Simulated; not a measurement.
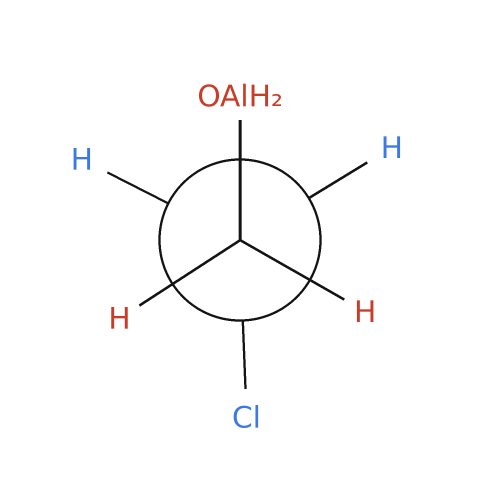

A Newman projection along the C–C bond, carbon in front; angles are drawn as computed, but eclipsed bonds slightly apart. The geometry was computed by an optimisation with PBE0-D4/def2-TZVP. No frequency run is at hand to confirm it as a minimum.

Which molecule is it?

Answer. C2H6AlClO, [AlH2][O]CCCl

What is the torsion angle from the front OAlH2 to the back Cl? The sign is positive where the front bond must turn clockwise to cover the back bond.

Answer. 178°, antiperiplanar (anti). The conformation about this bond is staggered.

Timing: a run of the PBE0-D4/def2-TZVP relaxation behind this (11 atoms in its input) took 54 s on 4 threads of Arm Neoverse V1. The host was shared, and the program was a development build.
